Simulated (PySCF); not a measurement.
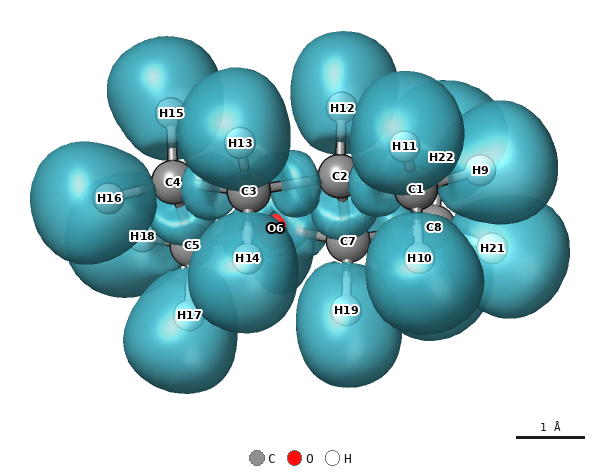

Figure 1: C$_{7}$H$_{14}$O. Isosurface of the electron localisation function at 0.75 (cyan), seen from one side. Only the valence region is drawn (cores and ρ < 0.01 e/Å³ removed).

Geometry: GFN2-xTB.

These are results of PBE0/pcSseg-1, SCF density, gas phase, non-relativistic in PySCF 2.14.0, not measurements.

```xyz
22

C     1.8803   -0.8445    0.6884
C     0.7833   -0.1698   -0.1291
C     0.7500    1.3350    0.1609
C    -0.3822    1.9950   -0.6202
C    -1.6898    1.2706   -0.3055
O    -1.6065   -0.1019   -0.5961
C    -0.6074   -0.7642    0.1624
C    -0.7135   -2.2446   -0.1852
H     2.0003   -1.8861    0.4051
H     1.6471   -0.7984    1.7505
H     2.8290   -0.3377    0.5246
H     0.9876   -0.3141   -1.1959
H     1.7078    1.7867   -0.1059
H     0.5928    1.4897    1.2321
H    -0.1828    1.9186   -1.6907
H    -0.4732    3.0496   -0.3570
H    -1.9408    1.4131    0.7591
H    -2.5112    1.6534   -0.9156
H    -0.8285   -0.6241    1.2373
H    -1.7548   -2.5473   -0.1162
H    -0.1240   -2.8454    0.4998
H    -0.3741   -2.4142   -1.2034
```

**What do the ELF domains correspond to?**

At this value the surface marks out six regions between bonded C–C atoms (shared pairs), 14 regions around hydrogen nuclei and one region on O in which the atom's valence shell and bonds are merged.

Values along some short contacts:
C–O (1.41 Å): the ELF peaks at about 0.90 between the atoms, as expected for a shared but strongly polarised pair. C–C (1.52 Å): the ELF peaks at about 0.95 between the atoms; localised, covalent bonding.

The PBE0/pcSseg-1 NMR shielding run behind this (22 atoms in its input) took 48 s on one thread of Arm Neoverse V1, with a peak memory of 1 GiB. The host was shared, so the time is rough.
